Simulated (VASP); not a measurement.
# LiNd with SCAN + D3(BJ): from relaxation to properties

What structure does LiNd take at this level, and what are its properties? The steps: relaxing cell and atoms (SCAN + D3(BJ)), second relaxation, single point with fields (SCAN + D3(BJ)), bands along the symmetry lines (SCAN + D3(BJ)), total and projected DOS (SCAN + D3(BJ)) and optical spectrum (SCAN + D3(BJ)). The cell is invented: it takes the structure of COD entry 1523864, NdTl (space group 221 there), with some of its atoms replaced by other elements, volume scaled by an estimate. It may not be a known or stable phase. Left out of this account: 7 further runs (self-consistent run: a volume scan without its fit; self-consistent run: a spoilt try).

Main program and level: VASP 6.6.1; SCAN with D3(BJ), spin-polarised from a ferromagnetic start (one magnetic atom a cell); plane waves and PAW (Nd, Li_sv), in the first sound run; inputs show where later runs differ.

### Step 1. The starting structure

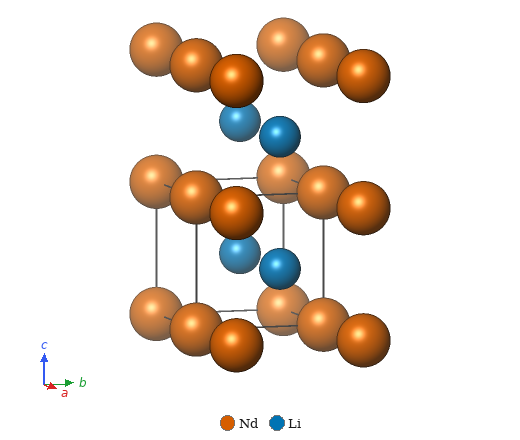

Start, viewed slightly off an axis; neodymium orange, lithium blue. 2×1×2 cells are drawn. Some periodic images of atoms are drawn too.

As a file:

```cif
data_structure
_symmetry_space_group_name_H-M 'Pm-3m'
_symmetry_Int_Tables_number 221
_cell_length_a 3.6505
_cell_length_b 3.6505
_cell_length_c 3.6505
_cell_angle_alpha 90.000
_cell_angle_beta 90.000
_cell_angle_gamma 90.000
_cell_volume 48.65
loop_
_atom_site_label
_atom_site_type_symbol
_atom_site_symmetry_multiplicity
_atom_site_Wyckoff_symbol
_atom_site_fract_x
_atom_site_fract_y
_atom_site_fract_z
_atom_site_occupancy
Nd1 Nd 1 a 0.00000 0.00000 0.00000 1
Li1 Li 1 b 0.50000 0.50000 0.50000 1
```

### Step 2. Relaxing cell and atoms (SCAN + D3(BJ))

Properties are meant for the cell that this level of theory prefers, so cell and atoms are relaxed first (ISIF = 3) until forces and stress are small; EDIFFG sets the threshold. SCAN adds the kinetic-energy density; it is numerically more delicate than r2SCAN. A dispersion term adds the long-range attraction that semilocal functionals lack. D3 with Becke-Johnson damping keeps a finite attraction at short range.

The input, INCAR:

```
SYSTEM = LiNd
PREC = Accurate
ENCUT = 650
EDIFF = 1E-06
NELM = 100
ISMEAR = 0
SIGMA = 0.05
LREAL = .FALSE.
ALGO = Normal
METAGGA = SCAN
IVDW = 12
LASPH = .TRUE.
NBANDS = 15
ISPIN = 2
MAGMOM = 3 0
LMAXMIX = 6
LORBIT = 11
LWAVE = .FALSE.
LCHARG = .FALSE.
IBRION = 2
NSW = 60
ISIF = 3
EDIFFG = -0.01
```

The input, POSCAR:

```
LiNd
1.0
    3.6504500000      0.0000000000      0.0000000000
    0.0000000000      3.6504500000      0.0000000000
    0.0000000000      0.0000000000      3.6504500000
Nd Li
1 1
Direct
    0.0000000000      0.0000000000      0.0000000000
    0.5000000000      0.5000000000      0.5000000000
```

The input, KPOINTS:

```
Automatic mesh
0
Gamma
6 6 6
0 0 0
```

The projector-augmented-wave data sets are Nd and Li_sv (PBE family, release 64).

The run is started by

```sh
$ mpirun -np 1 vasp_std
```

The program printed:

```text
[banner, memory and clock lines left out]
running    1 mpi-ranks, on    1 nodes
 distrk:  each k-point on    1 cores,    1 groups
 distr:  one band on    1 cores,    1 groups

 POSCAR found type information on POSCAR NdLi
 POSCAR found :  2 types and       2 ions
|                                                                             |
|               ----> ADVICE to this user running VASP <----                  |
|                                                                             |
|     You enforced a specific xc type in the INCAR file but a different       |
|     [... a line on the potential file left out ...]
|     I HOPE YOU KNOW WHAT YOU ARE DOING!                                     |
|                                                                             |

 LDA part: xc-table for (None), standard interpolation
 POSCAR, INCAR and KPOINTS ok, starting setup
 FFT: planning ... GRIDC
 FFT: planning ... GRID_SOFT
 FFT: planning ... GRID
 WAVECAR not read
 entering main loop
       N       E                     dE             d eps       ncg     rms          rms(c)
DAV:   1     0.102775230580E+03    0.10278E+03   -0.81206E+03  1240   0.316E+03
DAV:   2    -0.361621323501E+02   -0.13894E+03   -0.13181E+03  1931   0.380E+02
DAV:   3    -0.544530073637E+02   -0.18291E+02   -0.17811E+02  2163   0.177E+02
DAV:   4    -0.563960304070E+02   -0.19430E+01   -0.19194E+01  2088   0.332E+01
DAV:   5    -0.568224211194E+02   -0.42639E+00   -0.42560E+00  1784   0.128E+01    0.595E+01
DAV:   6    -0.903553597763E+02   -0.33533E+02   -0.35600E+02  1959   0.193E+02    0.134E+02
DAV:   7    -0.621627326199E+02    0.28193E+02   -0.15525E+01  1589   0.797E+01    0.709E+01
DAV:   8    -0.521737807808E+02    0.99890E+01   -0.14566E+01  1973   0.578E+01    0.527E+01
DAV:   9    -0.471214200059E+02    0.50524E+01   -0.16968E+01  2264   0.456E+01    0.310E+01
DAV:  10    -0.484785528129E+02   -0.13571E+01   -0.66067E+00  2171   0.354E+01    0.420E+01
DAV:  11    -0.479239287937E+02    0.55462E+00   -0.33030E+00  2193   0.230E+01    0.163E+01
DAV:  12    -0.486472190656E+02   -0.72329E+00   -0.16978E+00  1980   0.197E+01    0.106E+01
DAV:  13    -0.490775237024E+02   -0.43030E+00   -0.13433E-01  2236   0.829E+00    0.100E+01
DAV:  14    -0.492384425665E+02   -0.16092E+00   -0.89985E-02  2224   0.616E+00    0.845E+00
DAV:  15    -0.494136268010E+02   -0.17518E+00   -0.15787E-01  2061   0.951E+00    0.854E+00
DAV:  16    -0.494053008234E+02    0.83260E-02   -0.17749E-01  2107   0.126E+01    0.494E+00
DAV:  17    -0.494399095028E+02   -0.34609E-01   -0.64388E-02  1933   0.522E+00    0.500E+00
DAV:  18    -0.494349673670E+02    0.49421E-02   -0.11391E-02  2052   0.112E+00    0.424E+00
DAV:  19    -0.494203955755E+02    0.14572E-01   -0.11531E-01  2003   0.397E+00    0.188E+00
DAV:  20    -0.494234505564E+02   -0.30550E-02   -0.81447E-02  2090   0.305E+00    0.121E+00
DAV:  21    -0.494220462301E+02    0.14043E-02   -0.52521E-03  1676   0.974E-01    0.108E+00
DAV:  22    -0.494277882296E+02   -0.57420E-02   -0.79410E-03  2123   0.827E-01    0.650E-01
DAV:  23    -0.494315406856E+02   -0.37525E-02   -0.21361E-02  1941   0.117E+00    0.127E+00
DAV:  24    -0.494344944927E+02   -0.29538E-02   -0.58869E-03  1703   0.961E-01    0.118E+00
DAV:  25    -0.494428390942E+02   -0.83446E-02   -0.18050E-02  1783   0.251E+00    0.930E-01
DAV:  26    -0.494424037803E+02    0.43531E-03   -0.82475E-03  2157   0.876E-01    0.573E-01
DAV:  27    -0.494425649731E+02   -0.16119E-03   -0.12883E-03  1366   0.323E-01    0.554E-01
DAV:  28    -0.494424969104E+02    0.68063E-04   -0.46298E-04  2073   0.285E-01    0.495E-01
DAV:  29    -0.494425093525E+02   -0.12442E-04   -0.41542E-03  2049   0.805E-01    0.319E-01
DAV:  30    -0.494427351589E+02   -0.22581E-03   -0.14936E-03  1789   0.361E-01    0.478E-01
[...]
DAV:  50    -0.494430517400E+02   -0.11571E-04   -0.25578E-05  1587   0.392E-02    0.526E-02
DAV:  51    -0.494430664312E+02   -0.14691E-04   -0.60343E-05  1646   0.698E-02    0.462E-02
DAV:  52    -0.494430742089E+02   -0.77778E-05   -0.31650E-05  1642   0.445E-02    0.342E-02
DAV:  53    -0.494430884252E+02   -0.14216E-04   -0.71497E-05  1666   0.756E-02    0.210E-02
DAV:  54    -0.494430991047E+02   -0.10679E-04   -0.55978E-05  1682   0.574E-02    0.133E-02
DAV:  55    -0.494431081194E+02   -0.90148E-05   -0.44186E-05  1592   0.473E-02    0.980E-03
DAV:  56    -0.494431173389E+02   -0.92195E-05   -0.25441E-05  1161   0.370E-02    0.117E-02
DAV:  57    -0.494431223161E+02   -0.49771E-05   -0.18492E-05  1196   0.306E-02    0.217E-02
DAV:  58    -0.494431256282E+02   -0.33121E-05   -0.80098E-06   920   0.218E-02    0.250E-02
DAV:  59    -0.494431270573E+02   -0.14292E-05   -0.67592E-06  1033   0.234E-02    0.290E-02
DAV:  60    -0.494431295204E+02   -0.24630E-05   -0.38115E-06   926   0.209E-02    0.311E-02
DAV:  61    -0.494431295551E+02   -0.34778E-07   -0.18242E-06   924   0.159E-02
   1 F= -.49605263E+02 E0= -.49604089E+02  d E =-.496053E+02  mag=     4.2780
 curvature:   0.00 expect dE= 0.000E+00 dE for cont linesearch  0.000E+00
 trial: gam= 0.00000 g(F)=  0.000E+00 g(S)=  0.119E+00 ort = 0.000E+00 (trialstep = 0.100E+01)
 search vector abs. value=  0.119E+00
 bond charge predicted
       N       E                     dE             d eps       ncg     rms          rms(c)
DAV:   1    -0.621241804047E+02   -0.12681E+02   -0.11243E+02  1606   0.170E+02    0.534E+01
DAV:   2    -0.962943196347E+02   -0.34170E+02   -0.79182E+02  2378   0.281E+02    0.174E+02
DAV:   3    -0.696549214111E+02    0.26639E+02   -0.23719E+01  2120   0.520E+01    0.527E+01
DAV:   4    -0.487746813035E+02    0.20880E+02   -0.22141E+01  2121   0.429E+01    0.297E+01
DAV:   5    -0.526861446702E+02   -0.39115E+01   -0.48667E+00  2223   0.349E+01    0.474E+01
DAV:   6    -0.492426914266E+02    0.34435E+01   -0.27908E+01  2166   0.513E+01    0.296E+01
DAV:   7    -0.487096358410E+02    0.53306E+00   -0.31563E+00  2104   0.198E+01    0.216E+01
DAV:   8    -0.486602716636E+02    0.49364E-01   -0.15805E+00  2116   0.117E+01    0.199E+01
DAV:   9    -0.489833681473E+02   -0.32310E+00   -0.97869E-01  1974   0.750E+00    0.171E+01
DAV:  10    -0.493942929828E+02   -0.41092E+00   -0.73271E-01  2089   0.138E+01    0.104E+01
DAV:  11    -0.495262044055E+02   -0.13191E+00   -0.53920E-01  1987   0.705E+00    0.591E+00
DAV:  12    -0.495532268011E+02   -0.27022E-01   -0.11245E-01  1771   0.338E+00    0.530E+00
DAV:  13    -0.495027524329E+02    0.50474E-01   -0.50763E-02  2093   0.265E+00    0.644E+00
DAV:  14    -0.495154216606E+02   -0.12669E-01   -0.28977E-02  2115   0.363E+00    0.592E+00
DAV:  15    -0.495310573039E+02   -0.15636E-01   -0.33324E-02  2003   0.479E+00    0.198E+00
DAV:  16    -0.495297625159E+02    0.12948E-02   -0.18966E-02  2030   0.151E+00    0.114E+00
DAV:  17    -0.495306300992E+02   -0.86758E-03   -0.22781E-03  1952   0.566E-01    0.930E-01
DAV:  18    -0.495325448175E+02   -0.19147E-02   -0.22656E-03  2001   0.654E-01    0.912E-01
DAV:  19    -0.495330406511E+02   -0.49583E-03   -0.23622E-03  1650   0.524E-01    0.639E-01
DAV:  20    -0.495324029123E+02    0.63774E-03   -0.25855E-03  1979   0.542E-01    0.429E-01
DAV:  21    -0.495324062712E+02   -0.33589E-05   -0.36830E-04  1634   0.180E-01    0.381E-01
DAV:  22    -0.495326633344E+02   -0.25706E-03   -0.11642E-03  1658   0.331E-01    0.263E-01
DAV:  23    -0.495329732587E+02   -0.30992E-03   -0.33221E-03  1829   0.516E-01    0.134E-01
DAV:  24    -0.495330498029E+02   -0.76544E-04   -0.61780E-04  1838   0.200E-01    0.194E-01
DAV:  25    -0.495330697924E+02   -0.19990E-04   -0.10985E-04  1700   0.936E-02    0.196E-01
DAV:  26    -0.495330919398E+02   -0.22147E-04   -0.45066E-05  1642   0.509E-02    0.192E-01
DAV:  27    -0.495331008599E+02   -0.89201E-05   -0.19047E-05  1549   0.375E-02    0.182E-01
DAV:  28    -0.495331639015E+02   -0.63042E-04   -0.21151E-04  1807   0.162E-01    0.383E-02
DAV:  29    -0.495331887536E+02   -0.24852E-04   -0.16292E-04  1660   0.115E-01    0.598E-02
DAV:  30    -0.495331907079E+02   -0.19543E-05   -0.44332E-05  1724   0.519E-02    0.982E-03
DAV:  31    -0.495332013170E+02   -0.10609E-04   -0.42334E-05  1540   0.605E-02    0.230E-02
DAV:  32    -0.495332047064E+02   -0.33895E-05   -0.16610E-05  1872   0.389E-02    0.121E-02
DAV:  33    -0.495332049856E+02   -0.27916E-06   -0.50010E-06  1440   0.240E-02
   2 F= -.49680816E+02 E0= -.49677863E+02  d E =-.755526E-01  mag=     4.4108
[...]
3 F= -.49696405E+02 E0= -.49693211E+02  d E =-.911418E-01  mag=     4.3922
 curvature:  -0.84 expect dE=-0.355E-04 dE for cont linesearch -0.355E-04
 ZBRENT: extrapolating
 opt :   1.7041  next Energy=   -49.696442 (dE=-0.912E-01)
 bond charge predicted
       N       E                     dE             d eps       ncg     rms          rms(c)
DAV:   1    -0.495678034394E+02   -0.10208E-01   -0.10203E-01  1653   0.482E+00    0.151E+00
DAV:   2    -0.496001775523E+02   -0.32374E-01   -0.55514E-01  1994   0.977E+00    0.334E+00
DAV:   3    -0.495763428068E+02    0.23835E-01   -0.15263E-01  1974   0.608E+00    0.145E+00
DAV:   4    -0.495576202287E+02    0.18723E-01   -0.64035E-02  1895   0.278E+00    0.241E-01
DAV:   5    -0.495580583844E+02   -0.43816E-03   -0.12989E-02  1833   0.129E+00    0.266E-01
DAV:   6    -0.495582119171E+02   -0.15353E-03   -0.38273E-03  1342   0.519E-01    0.182E-01
DAV:   7    -0.495580619407E+02    0.14998E-03   -0.17602E-03  1567   0.347E-01    0.156E-01
DAV:   8    -0.495580405913E+02    0.21349E-04   -0.11528E-03  1584   0.296E-01    0.899E-02
DAV:   9    -0.495580400000E+02    0.59136E-06   -0.49292E-04  1456   0.170E-01    0.966E-02
DAV:  10    -0.495580352812E+02    0.47188E-05   -0.15441E-04  1911   0.150E-01    0.946E-02
DAV:  11    -0.495580610283E+02   -0.25747E-04   -0.94524E-05  1706   0.983E-02    0.647E-02
DAV:  12    -0.495580569050E+02    0.41233E-05   -0.29464E-05  1844   0.618E-02    0.571E-02
DAV:  13    -0.495580617964E+02   -0.48915E-05   -0.11243E-05  1474   0.336E-02    0.464E-02
DAV:  14    -0.495580566067E+02    0.51897E-05   -0.43243E-06  1391   0.213E-02    0.453E-02
DAV:  15    -0.495580543457E+02    0.22610E-05   -0.16646E-06  1105   0.173E-02    0.420E-02
DAV:  16    -0.495580532318E+02    0.11139E-05   -0.40093E-07   796   0.129E-02    0.402E-02
DAV:  17    -0.495580521589E+02    0.10730E-05   -0.25204E-07   670   0.108E-02    0.391E-02
DAV:  18    -0.495580502156E+02    0.19433E-05   -0.89640E-07   790   0.151E-02    0.350E-02
DAV:  19    -0.495580464365E+02    0.37791E-05   -0.43896E-06  1639   0.220E-02    0.285E-02
DAV:  20    -0.495580445715E+02    0.18650E-05   -0.94226E-07   982   0.117E-02    0.202E-02
DAV:  21    -0.495580437904E+02    0.78111E-06   -0.57473E-07   684   0.137E-02
   4 F= -.49696434E+02 E0= -.49693208E+02  d E =-.911705E-01  mag=     4.3915
 curvature:  -0.88 expect dE=-0.136E-04 dE for cont linesearch -0.136E-04
 trial: gam= 0.00000 g(F)=  0.116E-69 g(S)=  0.155E-04 ort =-0.136E-02 (trialstep = 0.114E+01)
 search vector abs. value=  0.155E-04
 reached required accuracy - stopping structural energy minimisation
```

It took 10 min on 1 MPI rank of Intel Xeon 6975P-C (Granite Rapids), shared host; peak memory 0.25 GiB.

The logs omit lines about the potential files and the build; timing stands in the text.

From OUTCAR (step 2):

```text
ion  position               nearest neighbor table
   1  0.000  0.000  0.000-
   2  0.500  0.500  0.500-

  LATTYP: Found a simple cubic cell.
 ALAT       =     3.6504500000

 Subroutine GETGRP returns: Found 48 space group operations
 (whereof 48 operations were pure point group operations)

The static configuration has the point symmetry O_h .

 Found     20 irreducible k-points:

   k-points           NKPTS =     20   k-points in BZ     NKDIM =     20   number of bands    NBANDS=     15

   dimension x,y,z NGX =    30 NGY =   30 NGZ =   30
   dimension x,y,z NGXF=    60 NGYF=   60 NGZF=   60

   ENCUT  =  650.0 eV  47.77 Ry    6.91 a.u.   7.59  7.59  7.59*2*pi/ulx,y,z

   NELECT =      17.0000    total number of electrons

 k-points in reciprocal lattice and weights: Automatic mesh
   0.00000000  0.00000000  0.00000000       0.005
   0.16666667  0.00000000  0.00000000       0.028
   0.33333333  0.00000000  0.00000000       0.028
   0.50000000  0.00000000  0.00000000       0.014
   0.16666667  0.16666667  0.00000000       0.056
   0.33333333  0.16666667  0.00000000       0.111
   0.50000000  0.16666667  0.00000000       0.056
   0.33333333  0.33333333  0.00000000       0.056
   0.50000000  0.33333333  0.00000000       0.056
[...]
0.50000000  0.50000000  0.33333333       0.028
   0.50000000  0.50000000  0.50000000       0.005

 Edisp (eV)   -0.13881

 average (electrostatic) potential at core
       1 -65.3430       2 -66.4623

 E-fermi :   3.0852

 spin component 1
 k-point     1 :       0.0000    0.0000    0.0000
  band No.  band energies     occupation
    ...
      7       0.5668      1.00000
      8       0.5820      1.00000
      9       0.5820      1.00000
     10       2.2254      1.00000
     11       2.2378      1.00000
     12       3.2194      0.00007
     13       3.2571      0.00000
     14       3.2571      0.00000
     15       4.4714      0.00000

 k-point     2 :       0.1667    0.0000    0.0000
  band No.  band energies     occupation
    ...
      7       0.5661      1.00000
      8       0.5772      1.00000
      9       0.5924      1.00000
     10       2.3571      1.00000
     11       2.4529      1.00000
     12       3.2150      0.00012
     13       3.2354      0.00001
     14       3.2729      0.00000
     15       4.4597      0.00000

 k-point     3 :       0.3333    0.0000    0.0000
  band No.  band energies     occupation
    ...
      7       0.5384      1.00000
      8       0.6000      1.00000
      9       0.6154      1.00000
     10       2.6349      1.00000
     11       2.7047      1.00000
     12       3.1204      0.15959
     13       3.2847      0.00000
     14       3.3221      0.00000
     15       4.4372      0.00000

 k-point     4 :       0.5000    0.0000    0.0000
  band No.  band energies     occupation
    ...
      7       0.5262      1.00000
      8       0.6127      1.00000
      9       0.6281      1.00000
     10       2.5342      1.00000
     11       2.7874      1.00000
     12       3.1631      0.01373
     13       3.3282      0.00000
     14       3.3663      0.00000
     15       4.4265      0.00000

 k-point     5 :       0.1667    0.1667    0.0000
  band No.  band energies     occupation
    ...
      7       0.5696      1.00000
      8       0.5833      1.00000
      9       0.5879      1.00000
     10       2.5125      1.00000
     11       2.6379      1.00000
     12       3.1837      0.00266
     13       3.2516      0.00000
     14       3.2807      0.00000
     15       4.4394      0.00000

 k-point     6 :       0.3333    0.1667    0.0000
  band No.  band energies     occupation
    ...
      7       0.5471      1.00000
      8       0.6111      1.00000
      9       0.6114      1.00000
     10       2.5942      1.00000
     11       2.8816      1.00000
     12       3.1198      0.16371
     13       3.2992      0.00000
     14       3.3732      0.00000
     15       4.3935      0.00000

 Edisp (eV)   -0.13839

  Total      -0.01462    -0.01462    -0.01462    -0.00000    -0.00000     0.00000
  in kB      -0.41280    -0.41280    -0.41280    -0.00000    -0.00000     0.00000
  external pressure =       -0.41 kB  Pullay stress =        0.00 kB

  energy-cutoff  :      650.00
  volume of cell :       56.75
      direct lattice vectors                 reciprocal lattice vectors
     3.842851804 -0.000000000  0.000000000     0.260223410  0.000000000  0.000000000
     0.000000000  3.842851804 -0.000000000     0.000000000  0.260223410  0.000000000
    -0.000000000 -0.000000000  3.842851804    -0.000000000  0.000000000  0.260223410

 POSITION                                       TOTAL-FORCE (eV/Angst)
 -----------------------------------------------------------------------------------
      0.00000      0.00000      0.00000        -0.000000     -0.000000      0.000000
      1.92143      1.92143      1.92143         0.000000      0.000000      0.000000
 -----------------------------------------------------------------------------------
    total drift:                                0.000000      0.000000      0.000000

  FREE ENERGIE OF THE ION-ELECTRON SYSTEM (eV)
  ---------------------------------------------------
  free  energy   TOTEN  =       -49.6964335882 eV

  energy  without entropy=      -49.6899818733  energy(sigma->0) =      -49.69320773

 reached required accuracy - stopping structural energy minimisation

 total charge
# of ion       s       p       d       f       tot
--------------------------------------------------
    1        2.014   5.240   0.579   3.108  10.941
    2        2.046   0.018   0.000   0.000   2.064
--------------------------------------------------
tot          4.060   5.258   0.579   3.108  13.005

 magnetization (x)
# of ion       s       p       d       f       tot
--------------------------------------------------
    1        0.004  -0.277   0.342   3.095   3.164
    2       -0.000   0.004   0.000   0.000   0.004
--------------------------------------------------
tot          0.004  -0.274   0.342   3.095   3.167

[... 6 further parts left out ...]
```

The cell holds one magnetic atom, so no antiferromagnetic order fits into it. The k-mesh is coarse for a metal. Without U or exact exchange the f electrons of Nd come out too delocalised, which can shrink the cell and pin f bands at the Fermi level. SCAN-type functionals tend to overstate the moments of itinerant magnets. The PAW data sets were made with PBE, which is usual practice but a small mismatch for other functionals. After so large a change of volume the plane waves of the start cell no longer fit, so the final stress carries a basis-set error. Dispersion corrections of this kind ignore metallic screening and tend to overbind metals. The run keeps the 48 symmetry operations of its start, so it cannot find a distortion of lower symmetry.

(Continued in part 2 of 5.)

[Lines on the potential files, build, host, timing and source positions are cut from VASP's logs without a mark.]

[Logs are printed without paths, hosts, clocks, repeated set-up lines and the standing remarks that a program may print on its own settings, such as how far it seeks lower states.]

[Hosts, paths, dates, database ids (printed as entryN), source tags and the programs' standing remarks are cut or masked in the printed files.]

[A measured line is paired with the nearest computed mode of its activity, which favours agreement.]

[In band tables of VASP the shares of atoms and orbitals are scaled to a sum of 1 inside the atoms' spheres.]
